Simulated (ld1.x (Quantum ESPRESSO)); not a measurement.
**Hafnium: generating and testing a TM potential**

Aim: build the potential from the settings below, then test how well it stands in for the atom: other configurations, scattering, ghost states and the plane-wave cutoff that it needs.

Method: ld1.x (Quantum ESPRESSO) 7.5, LDA (PW92), scalar-relativistic.

### Step 1. The design

Typed settings, in words:

* element: hafnium (Hf, Z = 72)
* type: norm-conserving Troullier–Martins (Kleinman–Bylander form)
* frozen core: [Xe] 4f14
* valence charge: 4
* reference configuration: 5d2 6s2 6p0
* partial waves: 6s (bound): rc 2.20 bohr; 6p (bound, empty): rc 3.60 bohr; 5d (bound): rc 2.50 bohr
* local potential: the d channel
* core correction: not asked for

### Step 2. Generation

Input file Hf.in:

```
 &input
   title='Hf', zed=72., rel=1, dft='PW', iswitch=3,
   config='[Xe] 4f14 5d2 6s2 6p0',
   nld=3, rlderiv=3.90, eminld=-2.0, emaxld=5.0, deld=0.02
 /
 &inputp
   pseudotype=2, tm=.true., lloc=2,
   nlcc=.false.,
   file_pseudopw='Hf.UPF', file_wfcaegen='ae.wfc', file_wfcncgen='nc.wfc', file_beta='beta', file_chi='chi'
 /
3
6S  1  0   2.00   0.00  2.20  2.20  0.0
6P  2  1   0.00   0.00  3.60  3.60  0.0
5D  3  2   2.00   0.00  2.50  2.50  0.0
 &test
   configts(1)='5d2 6s2 6p0'
 /
```

On the command line:

```
$ ld1.x < Hf.in > Hf.out
```

Output in Hf.out (without the banner and most projector matrices):

```text
     Program LD1 v.7.5
     --------------------------- All-electron run ----------------------------

     Hf
     scalar relativistic calculation

     atomic number is 72.00
     dft =PW   lsd =0 sic =0 latt =0  beta=0.20 tr2=1.0E-14
     Exchange-correlation= PW
                           (   1   4   0   0   0   0   0)
     mesh =1271 r(mesh) =  99.31870 a.u. xmin = -7.00 dx = 0.01250
     1 Ry =  13.60569312 eV, c = 137.03599908

     n l     nl                  e(Ry)          e(Ha)          e(eV)
     1 0     1S 1( 2.00)     -4794.4767     -2397.2383    -65232.1784
     2 0     2S 1( 2.00)      -820.0299      -410.0149    -11157.0750
     2 1     2P 1( 6.00)      -720.3073      -360.1536     -9800.2800
     3 0     3S 1( 2.00)      -186.8050       -93.4025     -2541.6118
     3 1     3P 1( 6.00)      -157.0185       -78.5092     -2136.3452
     4 0     4S 1( 2.00)       -37.5852       -18.7926      -511.3722
     4 1     4P 1( 6.00)       -27.8086       -13.9043      -378.3547
     3 2     3D 1(10.00)      -121.7040       -60.8520     -1655.8670
     5 0     5S 1( 2.00)        -4.9373        -2.4686       -67.1748
     5 1     5P 1( 6.00)        -2.6250        -1.3125       -35.7152
     4 2     4D 1(10.00)       -15.1749        -7.5875      -206.4652
     4 3     4F 1(14.00)        -1.2520        -0.6260       -17.0338
     5 2     5D 1( 2.00)        -0.2110        -0.1055        -2.8701
     6 0     6S 1( 2.00)        -0.3867        -0.1934        -5.2615
     6 1     6P 1( 0.00)        -0.1077        -0.0538        -1.4650

     final scf error:  6.3E-15 reached in  24 iterations

     Etot =  -30138.398915 Ry,  -15069.199457 Ha, -410053.806855 eV

     Ekin =   33018.478184 Ry,   16509.239092 Ha,  449239.281555 eV
     Encl =  -74371.835083 Ry,  -37185.917542 Ha,-1011880.365136 eV
     Eh   =   11812.090163 Ry,    5906.045081 Ha,  160711.673893 eV
     Exc  =    -597.132178 Ry,    -298.566089 Ha,   -8124.397167 eV

     normalization and overlap integrals

     s(1S/1S) =  1.000000  <r> =   0.0190  <r2> =    0.0005  r(max) =   0.0120
     s(2S/2S) =  1.000000  <r> =   0.0804  <r2> =    0.0076  r(max) =   0.0679
     s(2P/2P) =  1.000000  <r> =   0.0717  <r2> =    0.0063  r(max) =   0.0556
     s(3S/3S) =  1.000000  <r> =   0.2088  <r2> =    0.0499  r(max) =   0.1917
     s(3P/3P) =  1.000000  <r> =   0.2087  <r2> =    0.0505  r(max) =   0.1893
     s(4S/4S) =  1.000000  <r> =   0.4685  <r2> =    0.2479  r(max) =   0.4375
     s(4P/4P) =  1.000000  <r> =   0.4979  <r2> =    0.2822  r(max) =   0.4599
     s(3D/3D) =  1.000000  <r> =   0.1890  <r2> =    0.0419  r(max) =   0.1550
     s(5S/5S) =  1.000000  <r> =   1.1343  <r2> =    1.4489  r(max) =   1.0109
     s(5P/5P) =  1.000000  <r> =   1.3430  <r2> =    2.0539  r(max) =   1.1599
     s(4D/4D) =  1.000000  <r> =   0.5354  <r2> =    0.3327  r(max) =   0.4716
     s(4F/4F) =  1.000000  <r> =   0.6772  <r2> =    0.5954  r(max) =   0.4542
     s(5D/5D) =  1.000000  <r> =   2.4918  <r2> =    7.7766  r(max) =   1.7089
     s(6S/6S) =  1.000000  <r> =   3.4246  <r2> =   13.3846  r(max) =   2.8888
     s(6P/6P) =  1.000000  <r> =   5.0299  <r2> =   29.4243  r(max) =   4.0484

     ------------------------ End of All-electron run ------------------------

     --------------------- Generating NC pseudopotential ---------------------

      Generating local pot.: lloc=2, matching radius rcloc =   2.5000

      Wfc   6S  rcut= 2.222  Using Troullier-Martins method

      Wfc   6P  rcut= 3.573  Using Troullier-Martins method

     ------------------- End of pseudopotential generation -------------------

     [... the all-electron block is printed once more ...]


     Computing logarithmic derivative in   3.92397
     Computing logarithmic derivative in   3.92397
     Computing the partial wave expansion
     R is outside the sphere for l=    0 j= 0.00
     R is outside the sphere for l=    1 j= 0.00
       no projector for channel:   2

     ---------------------- Testing the pseudopotential ----------------------

     Hf
     scalar relativistic calculation

     atomic number is 72.00   valence charge is  4.00
     dft =PW   lsd =0 sic =0 latt =0  beta=0.20 tr2=1.0E-14
     mesh =1271 r(mesh) =  99.31870 xmin = -7.00 dx = 0.01250

     n l     nl             e AE (Ry)        e PS (Ry)    De AE-PS (Ry)
     3 2     5D   1( 2.00)       -0.21095       -0.21095        0.00000
     1 0     6S   1( 2.00)       -0.38671       -0.38671       -0.00000
     2 1     6P   1( 0.00)       -0.10768       -0.10768       -0.00000

     eps = 7.8E-15  iter = 15

     Etot =  -30138.398915 Ry,  -15069.199457 Ha, -410053.806855 eV
     Etotps =    -5.602075 Ry,      -2.801038 Ha,     -76.220119 eV

     Ekin =       5.038896 Ry,       2.519448 Ha,      68.557673 eV
     Encl =     -14.741632 Ry,      -7.370816 Ha,    -200.570122 eV
     Ehrt =       4.896228 Ry,       2.448114 Ha,      66.616576 eV
     Ecxc =      -1.621546 Ry,      -0.810773 Ha,     -22.062259 eV
     Epseu=       0.825979 Ry,       0.412989 Ha,      11.238014 eV

     ---------------------- End of pseudopotential test ----------------------
```

It took 2.4 s on 1 thread of Neoverse-V1, shared host. This counts the later configuration tests of the new file too.

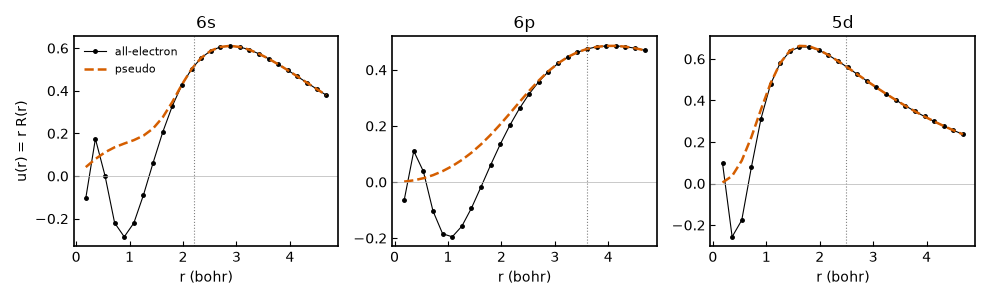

Bound waves of the atom and their pseudo partners (6s, 6p, 5d), with the matching radii dotted. The curves join 26 sampled radii, too few to resolve the innermost nodes.

[end of part 1 of 2]
